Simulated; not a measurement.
# Run report: Si$_{2}$H$_{7}$Cl, molecular dynamics (part 1 of 3)

System: Si$_{2}$H$_{7}$Cl.
Method: RKS B3LYP-D4/def2-SVP.

It belongs to a series of runs on one base structure; here: dynamics from the highest image of the converged band. Figures and captions count atoms from 1; the log counts them from 0 in places.

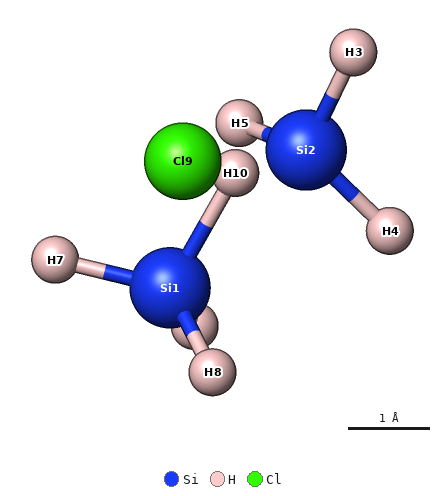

Fig. 1: The input geometry (ball-and-stick view, seen at a tilt; atoms are numbered from 1 in the order of the input). Bond lengths as drawn: H–Si 1.48 to 1.71 Å.

Input
```yaml
crystal:
  periodic: [false, false, false]
  atoms:
    - { symbol: Si, position_ang: [-0.266206, 0.030355, 0.053844] }
    - { symbol: Si, position_ang: [-0.035867, 0.003949, 2.667171] }
    - { symbol: H, position_ang: [-1.09417, -0.099388, 3.707163] }
    - { symbol: H, position_ang: [0.882606, -1.162467, 2.708497] }
    - { symbol: H, position_ang: [0.683976, 1.300337, 2.751021] }
    - { symbol: H, position_ang: [1.210655, 0.144229, 0.35299] }
    - { symbol: H, position_ang: [-0.62403, 1.308091, -0.596228] }
    - { symbol: H, position_ang: [-0.416722, -1.265318, -0.640288] }
    - { symbol: Cl, position_ang: [-2.831486, -0.185682, 0.610021] }
    - { symbol: H, position_ang: [-1.267357, -0.074106, 1.439208] }
basis:
  gaussian: { orbitals: def2-SVP }
hamiltonian:
  xc: b3lyp
  dispersion: d4
md:
  timestep: 0.5
  n_steps: 200
  ensemble: nve
  temperature: 100.0
  initial_velocities: maxwell_boltzmann
  seed: 6015
```

Hardware: 2 threads of AMD EPYC (Zen 5), 32 GiB of memory available, shared host.

Command:
```bash
dft run input.yaml --threads 2 --pin off --max-ram 3072MiB --backend cpu --events-out ev --progress --plain --runs-dir out
```

Log
```
Engine: dft, x86_64-unknown-linux-gnu
Functional definition: B3LYP
  parameter a0 = 0.2
  parameter ax = 0.72
  parameter ac = 0.81
  exchange = (1 - a0 - ax)*slater_x + ax*b88_x + a0*exact_x
  correlation = (1 - ac)*vwn_rpa_c + ac*lyp_c
910 factors; integrals over basis functions are off by at most 3.2e-4 eV
mean field evaluation 1: about -28381.7055 eV, gradient 1.7e1 eV
mean field evaluation 2: about -28381.0907 eV, gradient 2.2e1 eV
mean field evaluation 4: about -28382.5397 eV, gradient 5.2e-1 eV
mean field evaluation 8: about -28382.5397 eV, gradient 2.0e-2 eV
mean field -28382.53967211 eV, -1043.0390945736 hartree, gradient 3.4e-5 eV, S^2 0.000000; 0 other end points of the search recorded, 0 dependent functions left out
the calculation of the forces begins
reference -28382.53993011 eV, -1043.0391040550 hartree; 26, 26 occupied and 63, 63 virtual orbitals, 910 factors
md step     0: t =     0.00 fs  T =   100.0 K  F+E_penalty+E_count = -28382.89811717 eV  E_kin = 0.103408 eV  conserved = -28382.79470917 eV  (23 SCF iters)
these checks for a lower state are left out or cut short: starts, cluster_reference, orbital_swaps, neighbouring_geometries, increment
910 factors; integrals over basis functions are off by at most 3.2e-4 eV
mean field evaluation 16: about -28382.5375 eV, gradient 5.2e-1 eV
mean field -28382.53864052 eV, -1043.0390566633 hartree, gradient 1.6e-5 eV, S^2 0.000000; 0 other end points of the search recorded, 0 dependent functions left out
the calculation of the forces begins
reference -28382.53889859 eV, -1043.0390661472 hartree; 26, 26 occupied and 63, 63 virtual orbitals, 910 factors
md step     1: t =     0.50 fs  T =    99.3 K  F+E_penalty+E_count = -28382.89734276 eV  E_kin = 0.102645 eV  conserved = -28382.79469790 eV  (22 SCF iters)
[... from here on the SCF iterations and repeated set-up lines of each step are left out, up to the last step ...]
md step     2: t =     1.00 fs  T =    97.2 K  F+E_penalty+E_count = -28382.89517979 eV  E_kin = 0.100508 eV  conserved = -28382.79467226 eV  (22 SCF iters)
md step     3: t =     1.50 fs  T =    94.2 K  F+E_penalty+E_count = -28382.89202098 eV  E_kin = 0.097385 eV  conserved = -28382.79463648 eV  (22 SCF iters)
md step     4: t =     2.00 fs  T =    90.7 K  F+E_penalty+E_count = -28382.88842253 eV  E_kin = 0.093827 eV  conserved = -28382.79459583 eV  (22 SCF iters)
md step     5: t =     2.50 fs  T =    87.5 K  F+E_penalty+E_count = -28382.88501961 eV  E_kin = 0.090464 eV  conserved = -28382.79455608 eV  (22 SCF iters)
md step     6: t =     3.00 fs  T =    85.0 K  F+E_penalty+E_count = -28382.88243520 eV  E_kin = 0.087913 eV  conserved = -28382.79452232 eV  (22 SCF iters)
md step     7: t =     3.50 fs  T =    83.8 K  F+E_penalty+E_count = -28382.88119906 eV  E_kin = 0.086700 eV  conserved = -28382.79449888 eV  (22 SCF iters)
md step     8: t =     4.00 fs  T =    84.3 K  F+E_penalty+E_count = -28382.88168629 eV  E_kin = 0.087200 eV  conserved = -28382.79448638 eV  (22 SCF iters)
md step     9: t =     4.50 fs  T =    86.7 K  F+E_penalty+E_count = -28382.88409332 eV  E_kin = 0.089608 eV  conserved = -28382.79448487 eV  (23 SCF iters)
md step    10: t =     5.00 fs  T =    90.9 K  F+E_penalty+E_count = -28382.88844334 eV  E_kin = 0.093952 eV  conserved = -28382.79449133 eV  (23 SCF iters)
md step    11: t =     5.50 fs  T =    96.8 K  F+E_penalty+E_count = -28382.89463000 eV  E_kin = 0.100127 eV  conserved = -28382.79450271 eV  (23 SCF iters)
md step    12: t =     6.00 fs  T =   104.4 K  F+E_penalty+E_count = -28382.90248023 eV  E_kin = 0.107967 eV  conserved = -28382.79451339 eV  (23 SCF iters)
md step    13: t =     6.50 fs  T =   113.5 K  F+E_penalty+E_count = -28382.91183571 eV  E_kin = 0.117317 eV  conserved = -28382.79451917 eV  (23 SCF iters)
md step    14: t =     7.00 fs  T =   123.9 K  F+E_penalty+E_count = -28382.92262667 eV  E_kin = 0.128110 eV  conserved = -28382.79451671 eV  (23 SCF iters)
md step    15: t =     7.50 fs  T =   135.8 K  F+E_penalty+E_count = -28382.93492785 eV  E_kin = 0.140423 eV  conserved = -28382.79450528 eV  (23 SCF iters)
md step    16: t =     8.00 fs  T =   149.4 K  F+E_penalty+E_count = -28382.94897597 eV  E_kin = 0.154488 eV  conserved = -28382.79448781 eV  (23 SCF iters)
md step    17: t =     8.50 fs  T =   165.0 K  F+E_penalty+E_count = -28382.96513231 eV  E_kin = 0.170661 eV  conserved = -28382.79447178 eV  (23 SCF iters)
md step    18: t =     9.00 fs  T =   183.1 K  F+E_penalty+E_count = -28382.98377653 eV  E_kin = 0.189306 eV  conserved = -28382.79447073 eV  (23 SCF iters)
md step    19: t =     9.50 fs  T =   203.7 K  F+E_penalty+E_count = -28383.00512007 eV  E_kin = 0.210618 eV  conserved = -28382.79450236 eV  (23 SCF iters)
md step    20: t =    10.00 fs  T =   226.6 K  F+E_penalty+E_count = -28383.02895217 eV  E_kin = 0.234364 eV  conserved = -28382.79458773 eV  (24 SCF iters)
md step    21: t =    10.50 fs  T =   251.1 K  F+E_penalty+E_count = -28383.05435229 eV  E_kin = 0.259607 eV  conserved = -28382.79474537 eV  (23 SCF iters)
md step    22: t =    11.00 fs  T =   275.1 K  F+E_penalty+E_count = -28383.07945919 eV  E_kin = 0.284480 eV  conserved = -28382.79497930 eV  (23 SCF iters)
md step    23: t =    11.50 fs  T =   296.1 K  F+E_penalty+E_count = -28383.10146172 eV  E_kin = 0.306200 eV  conserved = -28382.79526156 eV  (22 SCF iters, 3 dispersion substeps)
md step    24: t =    12.00 fs  T =   310.9 K  F+E_penalty+E_count = -28383.11704953 eV  E_kin = 0.321530 eV  conserved = -28382.79551994 eV  (21 SCF iters, 3 dispersion substeps)
md step    25: t =    12.50 fs  T =   317.1 K  F+E_penalty+E_count = -28383.12354878 eV  E_kin = 0.327918 eV  conserved = -28382.79563065 eV  (22 SCF iters, 3 dispersion substeps)
md step    26: t =    13.00 fs  T =   314.5 K  F+E_penalty+E_count = -28383.12072699 eV  E_kin = 0.325269 eV  conserved = -28382.79545765 eV  (21 SCF iters, 3 dispersion substeps)
md step    27: t =    13.50 fs  T =   307.2 K  F+E_penalty+E_count = -28383.11262971 eV  E_kin = 0.317678 eV  conserved = -28382.79495161 eV  (22 SCF iters, 3 dispersion substeps)
md step    28: t =    14.00 fs  T =   303.4 K  F+E_penalty+E_count = -28383.10801804 eV  E_kin = 0.313757 eV  conserved = -28382.79426087 eV  (21 SCF iters, 3 dispersion substeps)
md step    29: t =    14.50 fs  T =   313.5 K  F+E_penalty+E_count = -28383.11792021 eV  E_kin = 0.324190 eV  conserved = -28382.79373025 eV  (21 SCF iters, 3 dispersion substeps)
md step    30: t =    15.00 fs  T =   345.0 K  F+E_penalty+E_count = -28383.15049251 eV  E_kin = 0.356792 eV  conserved = -28382.79370027 eV  (21 SCF iters, 3 dispersion substeps)
md step    31: t =    15.50 fs  T =   398.3 K  F+E_penalty+E_count = -28383.20612000 eV  E_kin = 0.411881 eV  conserved = -28382.79423858 eV  (22 SCF iters, 3 dispersion substeps)
md step    32: t =    16.00 fs  T =   465.6 K  F+E_penalty+E_count = -28383.27650053 eV  E_kin = 0.481423 eV  conserved = -28382.79507709 eV  (22 SCF iters, 3 dispersion substeps)
md step    33: t =    16.50 fs  T =   534.5 K  F+E_penalty+E_count = -28383.34857267 eV  E_kin = 0.552748 eV  conserved = -28382.79582488 eV  (23 SCF iters, 3 dispersion substeps)
md step    34: t =    17.00 fs  T =   593.9 K  F+E_penalty+E_count = -28383.41032279 eV  E_kin = 0.614098 eV  conserved = -28382.79622520 eV  (22 SCF iters, 3 dispersion substeps)
md step    35: t =    17.50 fs  T =   636.8 K  F+E_penalty+E_count = -28383.45477309 eV  E_kin = 0.658529 eV  conserved = -28382.79624375 eV  (22 SCF iters, 3 dispersion substeps)
md step    36: t =    18.00 fs  T =   662.2 K  F+E_penalty+E_count = -28383.48076159 eV  E_kin = 0.684771 eV  conserved = -28382.79599067 eV  (23 SCF iters, 3 dispersion substeps)
md step    37: t =    18.50 fs  T =   672.9 K  F+E_penalty+E_count = -28383.49148805 eV  E_kin = 0.695881 eV  conserved = -28382.79560709 eV  (23 SCF iters, 3 dispersion substeps)
md step    38: t =    19.00 fs  T =   674.2 K  F+E_penalty+E_count = -28383.49243015 eV  E_kin = 0.697228 eV  conserved = -28382.79520206 eV  (23 SCF iters, 3 dispersion substeps)
md step    39: t =    19.50 fs  T =   671.9 K  F+E_penalty+E_count = -28383.48964066 eV  E_kin = 0.694803 eV  conserved = -28382.79483799 eV  (23 SCF iters, 3 dispersion substeps)
md step    40: t =    20.00 fs  T =   671.3 K  F+E_penalty+E_count = -28383.48871197 eV  E_kin = 0.694170 eV  conserved = -28382.79454150 eV  (23 SCF iters, 3 dispersion substeps)
md step    41: t =    20.50 fs  T =   676.9 K  F+E_penalty+E_count = -28383.49428305 eV  E_kin = 0.699963 eV  conserved = -28382.79432048 eV  (23 SCF iters, 3 dispersion substeps)
md step    42: t =    21.00 fs  T =   692.1 K  F+E_penalty+E_count = -28383.50985329 eV  E_kin = 0.715676 eV  conserved = -28382.79417701 eV  (24 SCF iters, 3 dispersion substeps)
md step    43: t =    21.50 fs  T =   719.1 K  F+E_penalty+E_count = -28383.53770591 eV  E_kin = 0.743588 eV  conserved = -28382.79411821 eV  (22 SCF iters, 3 dispersion substeps)
md step    44: t =    22.00 fs  T =   758.8 K  F+E_penalty+E_count = -28383.57879565 eV  E_kin = 0.784639 eV  conserved = -28382.79415705 eV  (21 SCF iters, 3 dispersion substeps)
md step    45: t =    22.50 fs  T =   810.6 K  F+E_penalty+E_count = -28383.63253406 eV  E_kin = 0.838215 eV  conserved = -28382.79431917 eV  (22 SCF iters, 3 dispersion substeps)
md step    46: t =    23.00 fs  T =   872.1 K  F+E_penalty+E_count = -28383.69643112 eV  E_kin = 0.901795 eV  conserved = -28382.79463657 eV  (21 SCF iters, 3 dispersion substeps)
md step    47: t =    23.50 fs  T =   938.6 K  F+E_penalty+E_count = -28383.76567620 eV  E_kin = 0.970543 eV  conserved = -28382.79513281 eV  (22 SCF iters, 3 dispersion substeps)
md step    48: t =    24.00 fs  T =  1002.9 K  F+E_penalty+E_count = -28383.83290817 eV  E_kin = 1.037119 eV  conserved = -28382.79578877 eV  (22 SCF iters, 3 dispersion substeps)
md step    49: t =    24.50 fs  T =  1056.2 K  F+E_penalty+E_count = -28383.88869518 eV  E_kin = 1.092206 eV  conserved = -28382.79648893 eV  (21 SCF iters, 3 dispersion substeps)
md step    50: t =    25.00 fs  T =  1089.4 K  F+E_penalty+E_count = -28383.92347203 eV  E_kin = 1.126494 eV  conserved = -28382.79697827 eV  (21 SCF iters, 3 dispersion substeps)
md step    51: t =    25.50 fs  T =  1097.2 K  F+E_penalty+E_count = -28383.93146520 eV  E_kin = 1.134567 eV  conserved = -28382.79689778 eV  (21 SCF iters, 3 dispersion substeps)
md step    52: t =    26.00 fs  T =  1083.0 K  F+E_penalty+E_count = -28383.91586113 eV  E_kin = 1.119867 eV  conserved = -28382.79599444 eV  (21 SCF iters, 3 dispersion substeps)
md step    53: t =    26.50 fs  T =  1061.3 K  F+E_penalty+E_count = -28383.89197972 eV  E_kin = 1.097505 eV  conserved = -28382.79447451 eV  (21 SCF iters, 3 dispersion substeps)
md step    54: t =    27.00 fs  T =  1054.5 K  F+E_penalty+E_count = -28383.88354822 eV  E_kin = 1.090401 eV  conserved = -28382.79314743 eV  (21 SCF iters, 3 dispersion substeps)
md step    55: t =    27.50 fs  T =  1080.8 K  F+E_penalty+E_count = -28383.91060021 eV  E_kin = 1.117666 eV  conserved = -28382.79293422 eV  (21 SCF iters, 3 dispersion substeps)
md step    56: t =    28.00 fs  T =  1143.3 K  F+E_penalty+E_count = -28383.97630763 eV  E_kin = 1.182279 eV  conserved = -28382.79402820 eV  (21 SCF iters, 3 dispersion substeps)
md step    57: t =    28.50 fs  T =  1226.8 K  F+E_penalty+E_count = -28384.06429314 eV  E_kin = 1.268597 eV  conserved = -28382.79569619 eV  (21 SCF iters, 3 dispersion substeps)
md step    58: t =    29.00 fs  T =  1307.5 K  F+E_penalty+E_count = -28384.14906929 eV  E_kin = 1.352081 eV  conserved = -28382.79698834 eV  (21 SCF iters, 3 dispersion substeps)
md step    59: t =    29.50 fs  T =  1366.0 K  F+E_penalty+E_count = -28384.20996727 eV  E_kin = 1.412519 eV  conserved = -28382.79744853 eV  (21 SCF iters, 3 dispersion substeps)
md step    60: t =    30.00 fs  T =  1393.7 K  F+E_penalty+E_count = -28384.23840608 eV  E_kin = 1.441221 eV  conserved = -28382.79718505 eV  (21 SCF iters, 3 dispersion substeps)
md step    61: t =    30.50 fs  T =  1392.9 K  F+E_penalty+E_count = -28384.23693305 eV  E_kin = 1.440389 eV  conserved = -28382.79654418 eV  (21 SCF iters, 3 dispersion substeps)
md step    62: t =    31.00 fs  T =  1371.8 K  F+E_penalty+E_count = -28384.21437401 eV  E_kin = 1.418543 eV  conserved = -28382.79583056 eV  (21 SCF iters, 3 dispersion substeps)
md step    63: t =    31.50 fs  T =  1340.3 K  F+E_penalty+E_count = -28384.18123242 eV  E_kin = 1.386017 eV  conserved = -28382.79521505 eV  (21 SCF iters, 3 dispersion substeps)
md step    64: t =    32.00 fs  T =  1307.6 K  F+E_penalty+E_count = -28384.14693075 eV  E_kin = 1.352177 eV  conserved = -28382.79475359 eV  (21 SCF iters, 3 dispersion substeps)
md step    65: t =    32.50 fs  T =  1280.6 K  F+E_penalty+E_count = -28384.11873441 eV  E_kin = 1.324291 eV  conserved = -28382.79444300 eV  (23 SCF iters, 3 dispersion substeps)
md step    66: t =    33.00 fs  T =  1264.3 K  F+E_penalty+E_count = -28384.10163909 eV  E_kin = 1.307379 eV  conserved = -28382.79426003 eV  (21 SCF iters, 3 dispersion substeps)
md step    67: t =    33.50 fs  T =  1261.5 K  F+E_penalty+E_count = -28384.09862540 eV  E_kin = 1.304442 eV  conserved = -28382.79418343 eV  (21 SCF iters, 3 dispersion substeps)
md step    68: t =    34.00 fs  T =  1273.3 K  F+E_penalty+E_count = -28384.11092572 eV  E_kin = 1.316721 eV  conserved = -28382.79420507 eV  (21 SCF iters, 3 dispersion substeps)
md step    69: t =    34.50 fs  T =  1299.5 K  F+E_penalty+E_count = -28384.13813599 eV  E_kin = 1.343803 eV  conserved = -28382.79433250 eV  (21 SCF iters, 3 dispersion substeps)
md step    70: t =    35.00 fs  T =  1337.9 K  F+E_penalty+E_count = -28384.17812220 eV  E_kin = 1.383538 eV  conserved = -28382.79458463 eV  (21 SCF iters, 3 dispersion substeps)
md step    71: t =    35.50 fs  T =  1384.6 K  F+E_penalty+E_count = -28384.22675806 eV  E_kin = 1.431769 eV  conserved = -28382.79498909 eV  (22 SCF iters, 3 dispersion substeps)
md step    72: t =    36.00 fs  T =  1433.2 K  F+E_penalty+E_count = -28384.27760395 eV  E_kin = 1.482043 eV  conserved = -28382.79556093 eV  (20 SCF iters, 3 dispersion substeps)
md step    73: t =    36.50 fs  T =  1475.3 K  F+E_penalty+E_count = -28384.32182966 eV  E_kin = 1.525564 eV  conserved = -28382.79626572 eV  (21 SCF iters, 3 dispersion substeps)
md step    74: t =    37.00 fs  T =  1500.8 K  F+E_penalty+E_count = -28384.34893078 eV  E_kin = 1.551964 eV  conserved = -28382.79696651 eV  (21 SCF iters, 3 dispersion substeps)
md step    75: t =    37.50 fs  T =  1500.5 K  F+E_penalty+E_count = -28384.34900000 eV  E_kin = 1.551619 eV  conserved = -28382.79738144 eV  (21 SCF iters, 3 dispersion substeps)
md step    76: t =    38.00 fs  T =  1469.8 K  F+E_penalty+E_count = -28384.31703845 eV  E_kin = 1.519903 eV  conserved = -28382.79713519 eV  (21 SCF iters, 3 dispersion substeps)
md step    77: t =    38.50 fs  T =  1414.1 K  F+E_penalty+E_count = -28384.25832013 eV  E_kin = 1.462318 eV  conserved = -28382.79600188 eV  (21 SCF iters, 3 dispersion substeps)
md step    78: t =    39.00 fs  T =  1350.8 K  F+E_penalty+E_count = -28384.19112034 eV  E_kin = 1.396839 eV  conserved = -28382.79428177 eV  (21 SCF iters, 3 dispersion substeps)
md step    79: t =    39.50 fs  T =  1304.3 K  F+E_penalty+E_count = -28384.14165070 eV  E_kin = 1.348751 eV  conserved = -28382.79289967 eV  (21 SCF iters, 3 dispersion substeps)
md step    80: t =    40.00 fs  T =  1293.5 K  F+E_penalty+E_count = -28384.13042920 eV  E_kin = 1.337629 eV  conserved = -28382.79280033 eV  (21 SCF iters, 3 dispersion substeps)
md step    81: t =    40.50 fs  T =  1319.8 K  F+E_penalty+E_count = -28384.15889234 eV  E_kin = 1.364828 eV  conserved = -28382.79406430 eV  (21 SCF iters, 3 dispersion substeps)
md step    82: t =    41.00 fs  T =  1365.9 K  F+E_penalty+E_count = -28384.20828644 eV  E_kin = 1.412463 eV  conserved = -28382.79582378 eV  (21 SCF iters, 3 dispersion substeps)
md step    83: t =    41.50 fs  T =  1406.9 K  F+E_penalty+E_count = -28384.25195924 eV  E_kin = 1.454867 eV  conserved = -28382.79709186 eV  (21 SCF iters, 3 dispersion substeps)
md step    84: t =    42.00 fs  T =  1423.8 K  F+E_penalty+E_count = -28384.26982299 eV  E_kin = 1.472364 eV  conserved = -28382.79745849 eV  (22 SCF iters, 3 dispersion substeps)
md step    85: t =    42.50 fs  T =  1409.8 K  F+E_penalty+E_count = -28384.25498049 eV  E_kin = 1.457897 eV  conserved = -28382.79708393 eV  (22 SCF iters, 3 dispersion substeps)
md step    86: t =    43.00 fs  T =  1369.0 K  F+E_penalty+E_count = -28384.21198494 eV  E_kin = 1.415649 eV  conserved = -28382.79633622 eV  (22 SCF iters, 3 dispersion substeps)
md step    87: t =    43.50 fs  T =  1311.4 K  F+E_penalty+E_count = -28384.15161266 eV  E_kin = 1.356089 eV  conserved = -28382.79552316 eV  (23 SCF iters, 3 dispersion substeps)
```

Timing: the B3LYP-D4/def2-SVP dynamics run behind this (10 atoms in its input) needed 2.2 min on 2 threads of AMD EPYC 9R45 (Zen 5). The machine was shared with other jobs. The program was a development build.
